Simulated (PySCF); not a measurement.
# CH3BiF2 (SMILES [CH3][Bi]([F])[F]) at 6 levels

Aim: a comparison of 6 runs (HF/def2-SVP, PBE0/def2-SVP, B2PLYP/def2-SVPD, M06-2X/def2-SVPD, PBE/def2-TZVP, MP2/def2-SVP) of CH3BiF2. 

Program for the calculation: PySCF 2.14.0.

1 further run of the same task is left out (set aside as unsound or not needed).

### Step 1. The system as given

CH3BiF2: 7 atoms, total charge 0, spin state singlet. As SMILES, `[CH3][Bi]([F])[F]`. The coordinates come from a PBE0-D4/def2-TZVP relaxation.

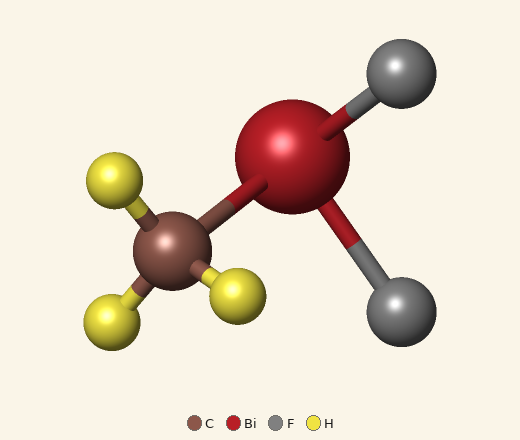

Viewed from a chosen angle; carbon brown, bismuth red, fluorine grey, hydrogen yellow.

### Step 2. Energy and forces at HF/def2-SVP (core potential) (run 1)

calc.py

```python
import pyscf.grad
from pyscf import gto

molecule = gto.M(
    atom='''
C     -0.555579     1.501009    -0.586760
Bi     1.723808    -2.015960    -0.790472
F      2.988791    -1.576032     2.763724
F     -1.263093    -4.180452     0.114895
H     -1.837570     1.607212    -2.197751
H     -1.628188     1.390838     1.167662
H      0.687671     3.144882    -0.557469
''',
    ecp={'Bi': 'def2-svp'},
    max_memory=1860,
    unit='bohr',
    spin=0,
    verbose=4,
    basis='def2-svp',
)

hf = molecule.RHF()
hf.conv_tol = 1e-10
hf.kernel()
if not hf.converged:
    hf = hf.newton().run(hf.mo_coeff, hf.mo_occ)

etot = hf.e_tot
print('E(%s) = %.9f' % ('HF', etot))
grad = hf.Gradients().kernel()
dip = hf.dip_moment()
pop, q = hf.mulliken_pop()
```

Run with:

```
OMP_NUM_THREADS=1 python calc.py
```

Output:

```text
PySCF version 2.14.0

[... 65 lines left out ...]
converged SCF energy = -451.868136271111
[... 14 lines left out ...]
Dipole moment(X, Y, Z, Debye):  1.51988,  2.01556, -4.42152
[... 91 lines left out ...]
charge of    6H =      0.07759
```

Run time: 15 s. Hardware: 1 thread of Intel Xeon at 2.50GHz (Skylake/Cascade Lake), shared host; peak memory 0.17 GiB.

### Step 3. Energy and gradient at PBE0/def2-SVP (core potential) (run 2)

input.xyz

```xyz
7

C     -0.294000     0.794300    -0.310500
Bi     0.912200    -1.066800    -0.418300
F      1.581600    -0.834000     1.462500
F     -0.668400    -2.212200     0.060800
H     -0.972400     0.850500    -1.163000
H     -0.861600     0.736000     0.617900
H      0.363900     1.664200    -0.295000
```

run.py

```python
from pyscf import gto, dft

system = gto.Mole()
system.atom = 'input.xyz'
system.verbose = 3
system.max_memory = 1860
system.charge = 0
system.basis = 'def2-svp'
system.ecp = {'Bi': 'def2-svp'}
system.build()

myscf = dft.RKS(system)
myscf.xc = 'pbe0'
myscf.grids.level = 5
myscf.conv_tol = 1e-10
myscf.kernel()
if not myscf.converged:
    myscf = myscf.newton().run(myscf.mo_coeff, myscf.mo_occ)

e_final = myscf.e_tot
print(f'total energy: {e_final:.8f} hartree')
grad = myscf.nuc_grad_method().kernel()
dip = myscf.dip_moment()
pop, q = myscf.mulliken_pop()
```

Run with:

```
OMP_NUM_THREADS=1 python run.py
```

Output:

```text
converged SCF energy = -453.829661534224
total energy: -453.82966153 hartree
[... 10 lines left out ...]
Dipole moment(X, Y, Z, Debye):  1.32186,  1.65954, -3.75380
[... 91 lines left out ...]
charge of    6H =      0.08405
```

Wall time 53 s (1 thread of Intel Xeon at 2.50GHz (Skylake/Cascade Lake), shared host); peak memory 0.81 GiB.

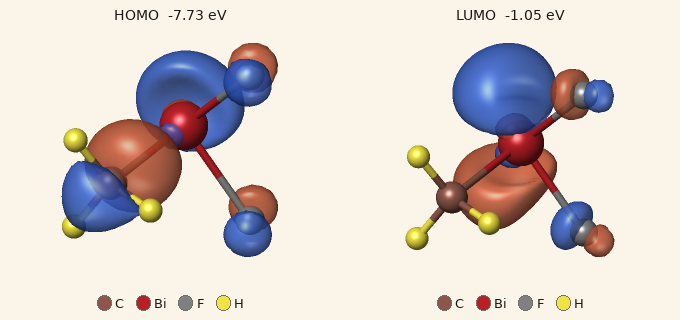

Frontier orbitals of this run, surfaces at ±0.2 Å^-3/2.

Runs 3 to 5 aren't shown in full; the table further down has their settings and results.

### Step 4. Energy and gradient at MP2/def2-SVP (core potential) (run 6)

input.py

```python
from pyscf import gto, mp

molecule = gto.M(
    atom=[
    ('C', (-0.294000, 0.794300, -0.310500)),
    ('Bi', (0.912200, -1.066800, -0.418300)),
    ('F', (1.581600, -0.834000, 1.462500)),
    ('F', (-0.668400, -2.212200, 0.060800)),
    ('H', (-0.972400, 0.850500, -1.163000)),
    ('H', (-0.861600, 0.736000, 0.617900)),
    ('H', (0.363900, 1.664200, -0.295000)),
],
    verbose=4,
    spin=0,
    max_memory=1860,
    basis='def2-svp',
    ecp={'Bi': 'def2-svp'},
)

myscf = molecule.RHF()
myscf.conv_tol = 1e-10
myscf.kernel()
if not myscf.converged:
    myscf = myscf.newton().run(myscf.mo_coeff, myscf.mo_occ)

pt = mp.MP2(myscf, frozen=7).run()
e_final = pt.e_tot
print('Final energy', e_final)
grad = pt.nuc_grad_method().kernel()
myscf.analyze()
```

Run with:

```
OMP_NUM_THREADS=1 python input.py
```

Output:

```text
PySCF version 2.14.0

[... 96 lines left out ...]
MO #3   energy= -11.2495875518204  occ= 2
[... 15 lines left out ...]
MO #19  energy= -0.595533582210576 occ= 2
[... 15 lines left out ...]
MO #35  energy= 0.442786032497636  occ= 0
[... 15 lines left out ...]
MO #51  energy= 1.55198685850504   occ= 0
[... 15 lines left out ...]
MO #67  energy= 3.02692569567634   occ= 0
[... 15 lines left out ...]
MO #83  energy= 54.6925015319372   occ= 0
[... 93 lines left out ...]
Dipole moment(X, Y, Z, Debye):  1.51988,  2.01556, -4.42153
```

Wall time 26 s (1 thread of Intel Xeon at 2.50GHz (Skylake/Cascade Lake), shared host); peak memory 0.64 GiB.

### Step 5. Overview of the runs

```
run                              level  integration grid      task  energy (Eh)  dipole moment (D) of the reference  HOMO energy (eV)  LUMO energy (eV)  wall time
  1       HF/def2-SVP (core potential)                 –  gradient  -451.868136                                5.09            -10.45              1.94       15 s
  2     PBE0/def2-SVP (core potential)                 5  gradient  -453.829662                                4.31             -7.73             -1.05       53 s
  3  B2PLYP/def2-SVPD (core potential)                 5    energy  -453.599214                                4.82             -8.96             -0.46       57 s
  4  M06-2X/def2-SVPD (core potential)                 5  gradient  -453.868581                                4.81             -9.17             -0.54    2.2 min
  5     PBE/def2-TZVP (core potential)                 5  gradient  -454.184884                                4.13             -6.66             -2.08    3.2 min
  6      MP2/def2-SVP (core potential)                 –  gradient  -452.506440                                5.09            -10.45              1.94       26 s
```

### Step 6. Summary of results

```
                                          quantity          value
                               run 6: total energy  -452.50644 Eh
       run 6: dipole moment (Hartree–Fock density)         5.09 D
        run 6: HOMO energy (Hartree–Fock orbitals)      -10.45 eV
        run 6: LUMO energy (Hartree–Fock orbitals)        1.94 eV
      run 6: HOMO–LUMO gap (Hartree–Fock orbitals)       12.39 eV
run 6: correlation energy (7 core orbitals frozen)     -638.3 mEh
                   run 6: largest force on an atom     0.827 eV/Å
```

What this shows: Over runs 1, 2, 3, 4, 5 the dipole moment (its size) runs from 4.13 D (PBE/def2-TZVP) to 5.09 D (HF/def2-SVP). The two ends differ in method and basis. Over runs 1, 2, 3, 4, 5 the HOMO–LUMO gap runs from 4.58 eV (PBE/def2-TZVP) to 12.39 eV (HF/def2-SVP). Totals of different functionals can't be ranked against each other. All runs together took 7.9 min, the longest 3.2 min.
